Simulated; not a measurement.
# Metal on semiconductor: SiC/ZrB2, part 5 of 6

Aim: where the metal's Fermi level sits in the semiconductor's gap in SiC/ZrB2, and what the stack passes. The semiconductor is SiC zinc blende(111), undoped, with its far face capped by hydrogen, and the metal is ZrB2 AlB2(0001), in direct contact. After relaxation the nearest pair at the metal is B–Si at 2.66 Å, at a slant, too long for a bond. The common net has a side of 3.097 Å, which strains the semiconductor by +0.0 % and the metal by -2.6 %, against typed lattice constants near PBE's. The first steps treat the bulk crystals alone.

PBE DFT, plane waves, PAW files (the session's first sound run).

So far. Step 4 (Relaxation): The largest force component on a free atom ends at 0.0049 eV/Å. The work functions of the outer faces are 2.93 and 6.03 eV. Step 5 (T(E) from the semiconductor into the metal, atomic …): The semiconductor's channels close between -1.10 and +0.30 eV. In the worse lead the potential repeats within 54 meV, which the program flags as too much for a lead, so the metal lead, which has this step, is on the short side.

## Step 6: The contact's transmission, atomic planes in the barrier 10, gap between the electrodes 14.75 Å

Level of this step: PBE DFT, plane waves, PAW files; ballistic transmission by layer matching between semi-infinite leads.

System of this step: SiC/ZrB2. The cell holds 54 atoms: 15 C, 15 Si, 16 B, 7 Zr and 1 H. Cell: a = 3.097 Å, b = 3.097 Å, c = 92.360 Å, α = 90.0°, β = 90.0°, γ = 120.0°. Regions: left electrode, 20 atoms (10 C and 10 Si); barrier, 10 atoms (5 C and 5 Si); right electrode, 23 atoms (16 B and 7 Zr). Vacuum lies along c.

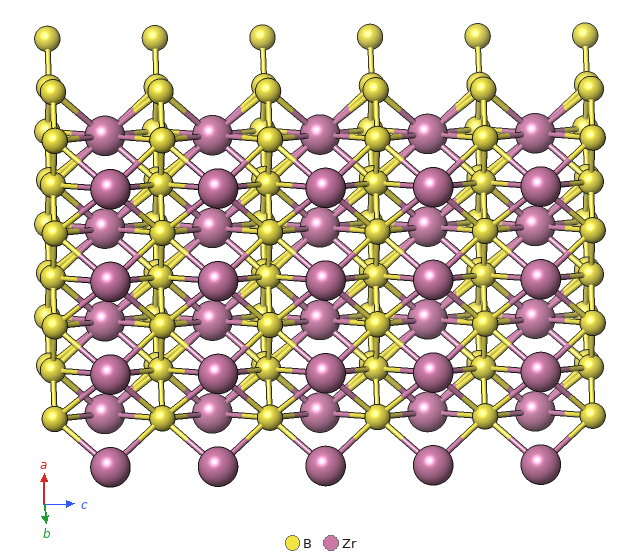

The cell of this step (carbon brown, silicon blue, boron yellow, zirconium pink, hydrogen grey). Drawn is a stretch of 18 Å of the 64 Å that the atoms span along c, seen along the normal of the ac plane, with neighbouring cells across it.

More semiconductor under the metal, by copies of a relaxed pair of planes.

input.yaml

```yaml
crystal:
  lattice:
    - [3.097, 0.0, 0.0]
    - [-1.5485, 2.6820806755, 0.0]
    - [0.0, 0.0, 92.360468052]
  atoms:
    - { symbol: C, position: [0.66666667, 0.33333333, 0.1634898601] }
    - { symbol: Si, position: [0.0, 0.0, 0.1703337983] }
    - { symbol: C, position: [0.0, 0.0, 0.1908681582] }
    - { symbol: Si, position: [0.33333333, 0.66666667, 0.1977120964] }
    - { symbol: C, position: [0.33333333, 0.66666667, 0.2182464564] }
    - { symbol: Si, position: [0.66666667, 0.33333333, 0.2250903946] }
    - { symbol: C, position: [0.66666667, 0.33333333, 0.2456247545] }
    - { symbol: Si, position: [0.0, 0.0, 0.2524686927] }
    - { symbol: C, position: [0.0, 0.0, 0.2730030527] }
    - { symbol: Si, position: [0.33333333, 0.66666667, 0.2798469909] }
    - { symbol: C, position: [0.33333333, 0.66666667, 0.3003813508] }
    - { symbol: Si, position: [0.66666667, 0.33333333, 0.307225289] }
    - { symbol: C, position: [0.66666667, 0.33333333, 0.3277596489] }
    - { symbol: Si, position: [0.0, 0.0, 0.3346035871] }
    - { symbol: C, position: [0.0, 0.0, 0.3551379471] }
    - { symbol: Si, position: [0.33333333, 0.66666667, 0.3619818853] }
    - { symbol: C, position: [0.33333333, 0.66666667, 0.3825162452] }
    - { symbol: Si, position: [0.66666667, 0.33333333, 0.3893601834] }
    - { symbol: C, position: [0.66666667, 0.33333333, 0.4098917714] }
    - { symbol: Si, position: [0.0, 0.0, 0.4167360441] }
    - { symbol: C, position: [0.0, 0.0, 0.4372732279] }
    - { symbol: Si, position: [0.33333333, 0.66666667, 0.444107855] }
    - { symbol: C, position: [0.33333333, 0.66666667, 0.464649648] }
    - { symbol: Si, position: [0.66666667, 0.33333333, 0.4714720506] }
    - { symbol: C, position: [0.66666667, 0.33333333, 0.4921107117] }
    - { symbol: Si, position: [0.0, 0.0, 0.4989331143] }
    - { symbol: C, position: [0.0, 0.0, 0.5195717753] }
    - { symbol: Si, position: [0.33333333, 0.66666667, 0.526394178] }
    - { symbol: C, position: [0.33333333, 0.66666667, 0.547032839] }
    - { symbol: Si, position: [0.66666667, 0.33333333, 0.5546218255] }
    - { symbol: B, position: [0.0, 0.0, 0.575993552] }
    - { symbol: B, position: [0.33333333, 0.66666667, 0.5767934181] }
    - { symbol: Zr, position: [0.66666667, 0.33333333, 0.5957835856] }
    - { symbol: B, position: [0.0, 0.0, 0.6152411872] }
    - { symbol: B, position: [0.33333333, 0.66666667, 0.6152411872] }
    - { symbol: Zr, position: [0.66666667, 0.33333333, 0.6346727547] }
    - { symbol: B, position: [0.0, 0.0, 0.6541043222] }
    - { symbol: B, position: [0.33333333, 0.66666667, 0.6541043222] }
    - { symbol: Zr, position: [0.66666667, 0.33333333, 0.6735358897] }
    - { symbol: B, position: [0.0, 0.0, 0.6929674572] }
    - { symbol: B, position: [0.33333333, 0.66666667, 0.6929674572] }
    - { symbol: Zr, position: [0.66666667, 0.33333333, 0.7123990247] }
    - { symbol: B, position: [0.0, 0.0, 0.7318305922] }
    - { symbol: B, position: [0.33333333, 0.66666667, 0.7318305922] }
    - { symbol: Zr, position: [0.66666667, 0.33333333, 0.7512621597] }
    - { symbol: B, position: [0.0, 0.0, 0.7706937272] }
    - { symbol: B, position: [0.33333333, 0.66666667, 0.7706937272] }
    - { symbol: Zr, position: [0.66666667, 0.33333333, 0.7901252947] }
    - { symbol: B, position: [0.0, 0.0, 0.8095568622] }
    - { symbol: B, position: [0.33333333, 0.66666667, 0.8095568622] }
    - { symbol: Zr, position: [0.66666667, 0.33333333, 0.8289884298] }
    - { symbol: B, position: [0.0, 0.0, 0.8484199973] }
    - { symbol: B, position: [0.33333333, 0.66666667, 0.8484199973] }
    - { symbol: H, position: [0.66666667, 0.33333333, 0.1515800027] }
kpoints:
  mp_grid: { grid: [12, 12, 1] }
scf:
  occupations: { method: fermi_dirac, width: 0.1 }
  max_iter: 150
hamiltonian:
  xc: pbe
efield:
  axis: 3
  dipole_correction: true
output:
  transmission:
    kmesh: [18, 18]
    e_range: [-2.5, 2.5]
    de: 0.05
    leads: [[8, 10], [41, 44]]
  dos: { projected: true, e_range: [-6, 5], de: 0.05 }
  write_potential: true
  write_density: true
  volumetric_format: npy
```

On the command line:

```bash
> dft run input.yaml --threads 4 --pin off --max-ram 12288MiB --backend cpu --events-out ev --progress --plain --runs-dir out
```

Numbers of over 12 decimals in the logs are rounded to 6 here.

What it wrote:

```text
[...]
Crystal: 54 atoms, lattice volume = 767.183 Å³
Basis set: ecut = 420 eV, 14901 PW (Γ)
Bands: 181, of which v1, the nominal top of the filled ones, is band 127 counted from 1 (126 counted from 0)
Symmetry: 6 space group operations
[...]
k-points: 19 of 144 (time reversal used)
[...]
SCF iter   1: F=—  HF=-45122.267775 eV  |F-HF|=—  |Δ(HF+E_count)|=         —  Δρ=3.39e-3  dr2=2.57e0  ethr=1.77e-3  p=-0.173 e·Å  D=-4.08e-2 V/Å  ΔV_dip=3.76 eV  dr2_dipole=5.59e-1  V_vac-E_F(+/−)=6.15/2.39 eV  ⟨swp⟩=12.1  Hψ=21799  notcnv=0  defer=316
[...]
SCF iter  18: F=-45122.182037 eV  HF=-45122.182037 eV  |F-HF|=4.51e-8  |Δ(HF+E_count)|=   2.13e-8  Δρ=1.39e-6  dr2=6.99e-8  ethr=3.95e-11  p=-0.141 e·Å  D=-3.32e-2 V/Å  ΔV_dip=3.06 eV  dr2_dipole=7.79e-9  V_vac-E_F(+/−)=6.17/3.11 eV  ⟨swp⟩=38.9  Hψ=20510  notcnv=0
the search or the solves at the SCF's close seem to have found levels that the self-consistency loop had missed (the run counts 1). By its estimate they hold under 1e-12 electrons; where the run keeps them, the occupations were computed again with them
SCF 1 converged in 18 iterations: F = -45122.182037 eV  dr2 = 6.99e-8
[...]
transmission: 223 of 2220 steps passed
transmission: 445 of 2220 steps passed
[...]
transmission: 2220 of 2220 steps passed
[...]
SCF converged after 18 iterations
Free energy (F): -45122.182037 eV
[...]
Internal energy: -45122.035673 eV  (E = F + TS)
E sigma→0 (E₀):  -45122.108855 eV
Entropy (-TS):   -0.146364 eV (-2.710 meV/atom)
Fermi energy:    7.475460 eV
Dipole field:    D = -0.033106 V/Å  (p = -0.140362 e·Å, saw-weighted, corrected)
Work function:   Φ+ = 6.1663 eV   Φ− = 3.1085 eV
[...]
--- Band table (eV; the first three rows and the last of 19) ---
  k-point 0: bands = [... 123 lower, 7.7188, 8.0176, 8.4042, 8.4042, 8.4978, 8.6484, 8.6484, 8.6948, ... 50 higher]
  k-point 1: bands = [... 123 lower, 7.4154, 7.8064, 8.0379, 8.2725, 8.6327, 8.6804, 8.7489, 8.8713, ... 50 higher]
  k-point 2: bands = [... 123 lower, 6.9492, 7.0053, 7.3000, 7.7837, 8.6358, 8.8178, 8.8970, 9.1760, ... 50 higher]
  k-point 18: bands = [... 123 lower, 5.1618, 6.3258, 6.7811, 7.7649, 7.7649, 7.9071, 9.3089, 9.3256, ... 50 higher]
--- Transmission ---
  basis      : 73 plane waves across, 60 finite elements along
  points     : 37, standing for a mesh of 18 x 18
[...]
channels       : 0.000000e0 a spin
[...]
slowest decay  : 0.1331 /Å at (0.5000, 0.0000)
[...]
channels       : 2.067901e-1 a spin
[...]
slowest decay  : 0.0332 /Å at (0.2222, 0.2222)
  junction   : crystal 0 to crystal 1, 34.06 to 64.20 Å
    transmission   : 0.000000e0 a spin
[...]
```

It took 6.4 min on 4 threads of Arm Neoverse V1, shared host; peak memory 4.7 GiB.

This step gave:

```
free energy                      : -45122.1820 eV
Fermi energy                     : 7.475 eV
potential step in the lower lead : 9 meV
work function, upper face        : 6.166 eV
work function, lower face        : 3.109 eV
dipole moment                    : -0.1404 e·Å
dipole field                     : -0.03311 V/Å
```

One spin. Transmission, zone mean against energy, zero at the Fermi level:

| energy (eV) | transmission, zone mean |
| --- | --- |
| -2.5000 | 0.166 |
| -2.3000 | 0.164 |
| -2.2500 | 0.147 |
| -2.0000 | 0.163 |
| -1.8000 | 0.205 |
| -1.7500 | 0.190 |
| -1.5000 | 0.111 |
| -1.2500 | 0.0398 |
| -1.0000 | 0 |
| -0.7500 | 0 |
| -0.5000 | 0 |
| -0.2500 | 0 |
| 0.0000 | 0 |
| 0.2500 | 0 |
| 0.5000 | 0 |
| 0.7500 | 0 |
| 1.0000 | 0.00385 |
| 1.2500 | 0.00766 |
| 1.5000 | 0.0193 |
| 1.7500 | 0.0396 |
| 2.0000 | 0.117 |
| 2.2500 | 0.184 |
| 2.4500 | 0.189 |
| 2.5000 | 0.169 |

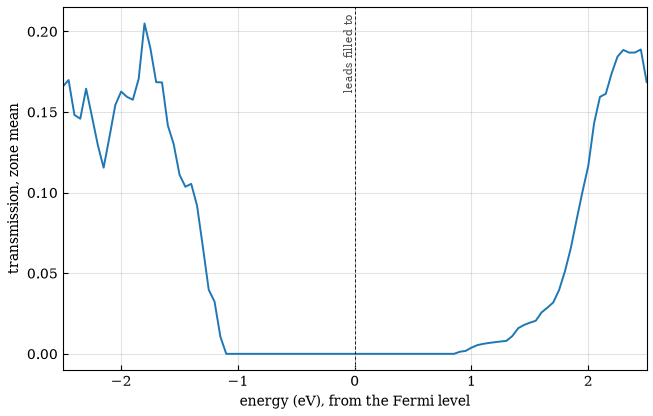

Transmission, zone mean against energy.

One spin. The open channels, zone mean by energy, zero at the Fermi level:

| energy (eV) | lower lead | upper lead |
| --- | --- | --- |
| -2.5000 | 1.37 | 0.543 |
| -2.2500 | 1.17 | 1 |
| -2.0000 | 0.824 | 0.926 |
| -1.7500 | 0.583 | 0.769 |
| -1.5000 | 0.324 | 0.769 |
| -1.2500 | 0.157 | 0.676 |
| -1.0000 | 0 | 0.472 |
| -0.7500 | 0 | 0.546 |
| -0.5000 | 0 | 0.262 |
| -0.2500 | 0 | 0.299 |
| 0.0000 | 0 | 0.207 |
| 0.2500 | 0 | 0.448 |
| 0.5000 | 0.0648 | 0.559 |
| 0.7500 | 0.120 | 0.799 |
| 1.0000 | 0.176 | 0.886 |
| 1.2500 | 0.213 | 1.11 |
| 1.5000 | 0.306 | 1.38 |
| 1.7500 | 0.343 | 1.56 |
| 2.0000 | 0.472 | 1.64 |
| 2.2500 | 0.602 | 1.67 |
| 2.5000 | 0.639 | 1.64 |

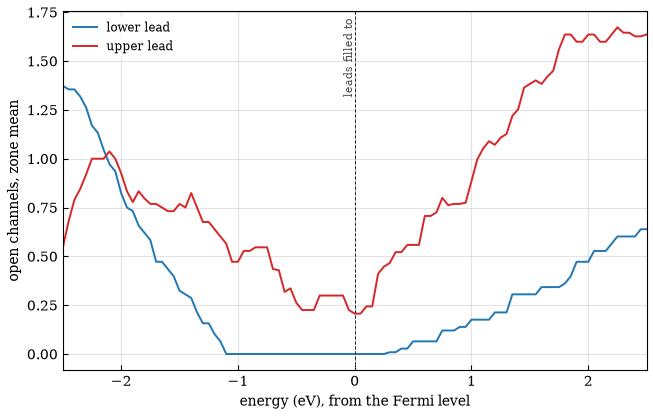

Open channels, zone mean, plotted against energy.

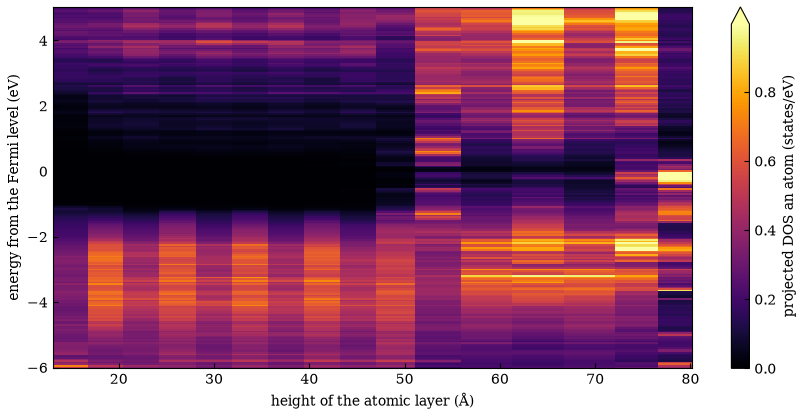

Projected DOS an atom over height of the atomic layer and energy from the Fermi level. Layers: H C Si C Si C Si C Si C Si C Si C Si C Si C Si C Si C Si C Si C Si C Si C Si B2 Zr B2 Zr B2 Zr B2 Zr B2 Zr B2 Zr B2 Zr B2; projections on atoms miss part of the total, and the computed bands can run out at the top of the range; a column is the mean of 3 neighbouring layers, the last of those left over.

The semiconductor's channels close between -1.15 and +0.30 eV. In the worse lead the potential repeats within 54 meV, which the program flags as too much for a lead, so the metal lead, which has this step, is on the short side.

## Step 7: The contact's transmission, atomic planes in the barrier 14, gap between the electrodes 19.82 Å

System of this step: SiC/ZrB2. The cell holds 58 atoms: 17 C, 17 Si, 16 B, 7 Zr and 1 H. Cell: a = 3.097 Å, b = 3.097 Å, c = 97.433 Å, α = 90.0°, β = 90.0°, γ = 120.0°. Regions: left electrode, 20 atoms (10 C and 10 Si); barrier, 14 atoms (7 C and 7 Si); right electrode, 23 atoms (16 B and 7 Zr). Vacuum lies along c.

More semiconductor under the metal, by copies of a relaxed pair of planes.

input.yaml

```yaml
crystal:
  lattice:
    - [3.097, 0.0, 0.0]
    - [-1.5485, 2.6820806755, 0.0]
    - [0.0, 0.0, 97.4331014427]
  atoms:
    - { symbol: C, position: [0.66666667, 0.33333333, 0.1549781314] }
    - { symbol: Si, position: [0.0, 0.0, 0.1614657555] }
    - { symbol: C, position: [0.0, 0.0, 0.1809310406] }
    - { symbol: Si, position: [0.33333333, 0.66666667, 0.1874186647] }
    - { symbol: C, position: [0.33333333, 0.66666667, 0.2068839497] }
    - { symbol: Si, position: [0.66666667, 0.33333333, 0.2133715738] }
    - { symbol: C, position: [0.66666667, 0.33333333, 0.2328368589] }
    - { symbol: Si, position: [0.0, 0.0, 0.239324483] }
    - { symbol: C, position: [0.0, 0.0, 0.2587897681] }
    - { symbol: Si, position: [0.33333333, 0.66666667, 0.2652773921] }
    - { symbol: C, position: [0.33333333, 0.66666667, 0.2847426772] }
    - { symbol: Si, position: [0.66666667, 0.33333333, 0.2912303013] }
    - { symbol: C, position: [0.66666667, 0.33333333, 0.3106955864] }
    - { symbol: Si, position: [0.0, 0.0, 0.3171832105] }
    - { symbol: C, position: [0.0, 0.0, 0.3366484955] }
    - { symbol: Si, position: [0.33333333, 0.66666667, 0.3431361196] }
    - { symbol: C, position: [0.33333333, 0.66666667, 0.3626014047] }
    - { symbol: Si, position: [0.66666667, 0.33333333, 0.3690890288] }
    - { symbol: C, position: [0.66666667, 0.33333333, 0.3885516862] }
    - { symbol: Si, position: [0.0, 0.0, 0.3950396273] }
    - { symbol: C, position: [0.0, 0.0, 0.4145075893] }
    - { symbol: Si, position: [0.33333333, 0.66666667, 0.420986387] }
    - { symbol: C, position: [0.33333333, 0.66666667, 0.4404587182] }
    - { symbol: Si, position: [0.66666667, 0.33333333, 0.4469259279] }
    - { symbol: C, position: [0.66666667, 0.33333333, 0.4664900839] }
    - { symbol: Si, position: [0.0, 0.0, 0.4729572936] }
    - { symbol: C, position: [0.0, 0.0, 0.4925214496] }
    - { symbol: Si, position: [0.33333333, 0.66666667, 0.4989886593] }
    - { symbol: C, position: [0.33333333, 0.66666667, 0.5185528153] }
    - { symbol: Si, position: [0.66666667, 0.33333333, 0.525020025] }
    - { symbol: C, position: [0.66666667, 0.33333333, 0.544584181] }
    - { symbol: Si, position: [0.0, 0.0, 0.5510513907] }
    - { symbol: C, position: [0.0, 0.0, 0.5706155467] }
    - { symbol: Si, position: [0.33333333, 0.66666667, 0.5778094298] }
    - { symbol: B, position: [0.66666667, 0.33333333, 0.5980684858] }
    - { symbol: B, position: [0.0, 0.0, 0.5988267087] }
    - { symbol: Zr, position: [0.33333333, 0.66666667, 0.6168281962] }
    - { symbol: B, position: [0.66666667, 0.33333333, 0.6352727819] }
    - { symbol: B, position: [0.0, 0.0, 0.6352727819] }
    - { symbol: Zr, position: [0.33333333, 0.66666667, 0.6536926889] }
    - { symbol: B, position: [0.66666667, 0.33333333, 0.672112596] }
    - { symbol: B, position: [0.0, 0.0, 0.672112596] }
    - { symbol: Zr, position: [0.33333333, 0.66666667, 0.690532503] }
    - { symbol: B, position: [0.66666667, 0.33333333, 0.70895241] }
    - { symbol: B, position: [0.0, 0.0, 0.70895241] }
    - { symbol: Zr, position: [0.33333333, 0.66666667, 0.727372317] }
    - { symbol: B, position: [0.66666667, 0.33333333, 0.7457922241] }
    - { symbol: B, position: [0.0, 0.0, 0.7457922241] }
    - { symbol: Zr, position: [0.33333333, 0.66666667, 0.7642121311] }
    - { symbol: B, position: [0.66666667, 0.33333333, 0.7826320381] }
    - { symbol: B, position: [0.0, 0.0, 0.7826320381] }
    - { symbol: Zr, position: [0.33333333, 0.66666667, 0.8010519451] }
    - { symbol: B, position: [0.66666667, 0.33333333, 0.8194718522] }
    - { symbol: B, position: [0.0, 0.0, 0.8194718522] }
    - { symbol: Zr, position: [0.33333333, 0.66666667, 0.8378917592] }
    - { symbol: B, position: [0.66666667, 0.33333333, 0.8563116662] }
    - { symbol: B, position: [0.0, 0.0, 0.8563116662] }
    - { symbol: H, position: [0.66666667, 0.33333333, 0.1436883338] }
kpoints:
  mp_grid: { grid: [12, 12, 1] }
scf:
  occupations: { method: fermi_dirac, width: 0.1 }
  max_iter: 150
hamiltonian:
  xc: pbe
efield:
  axis: 3
  dipole_correction: true
output:
  transmission:
    kmesh: [18, 18]
    e_range: [-2.5, 2.5]
    de: 0.05
    leads: [[8, 10], [45, 48]]
  dos: { projected: true, e_range: [-6, 5], de: 0.05 }
  write_potential: true
  write_density: true
  volumetric_format: npy
```

What it wrote:

```text
[...]
Crystal: 58 atoms, lattice volume = 809.319 Å³
Basis set: ecut = 420 eV, 15721 PW (Γ)
Bands: 193, of which v1, the nominal top of the filled ones, is band 135 counted from 1 (134 counted from 0)
Symmetry: 6 space group operations
[...]
k-points: 19 of 144 (time reversal used)
[...]
points     : 37, standing for a mesh of 18 x 18
[...]
channels       : 0.000000e0 a spin
[...]
slowest decay  : 0.1265 /Å at (0.5000, 0.0000)
[...]
channels       : 2.067901e-1 a spin
[...]
slowest decay  : 0.0332 /Å at (0.2222, 0.2222)
  junction   : crystal 0 to crystal 1, 36.59 to 69.27 Å
    transmission   : 0.000000e0 a spin
[...]
[key lines of the parts left out:]
SCF converged after 19 iterations
Free energy (F): -46896.501346 eV
Fermi energy:    7.634252 eV
Dipole field:    D = -0.031566 V/Å  (p = -0.141180 e·Å, saw-weighted, corrected)
Work function:   Φ+ = 6.1653 eV   Φ− = 3.0897 eV
```

It took 8.2 min on 4 threads; peak memory 5.2 GiB; 32 min of CPU time.

One spin. The transmission, zone mean by energy, zero at the Fermi level:

| energy (eV) | transmission, zone mean |
| --- | --- |
| -2.500 | 0.170 |
| -2.000 | 0.158 |
| -1.800 | 0.190 |
| -1.500 | 0.117 |
| -1.000 | 0 |
| -0.500 | 0 |
| 0.000 | 0 |
| 0.500 | 0 |
| 1.000 | 0.00406 |
| 1.500 | 0.0182 |
| 2.000 | 0.116 |
| 2.500 | 0.169 |

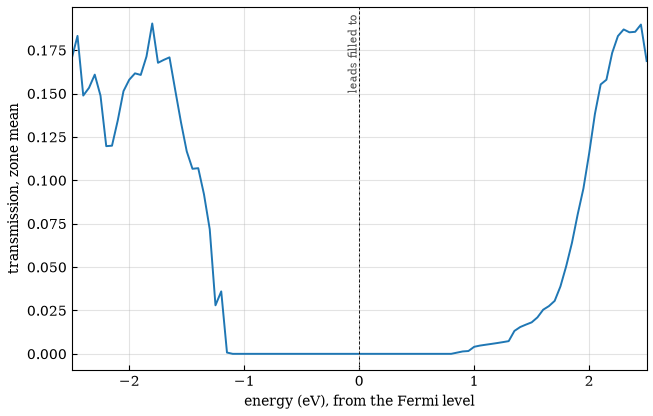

Transmission, zone mean, plotted against energy.

The semiconductor's channels close between -1.15 and +0.25 eV. In the worse lead the potential repeats within 54 meV, which the program flags as too much for a lead, so the metal lead, which has this step, is on the short side.

(Part 5 of 6 ends here.)

[Logs are printed without paths, hosts, clocks, repeated set-up lines and the standing remarks that a program may print on its own settings, such as how far it seeks lower states.]

[Hosts, paths, dates, database ids (printed as entryN), source tags and the programs' standing remarks are cut or masked in the printed files.]
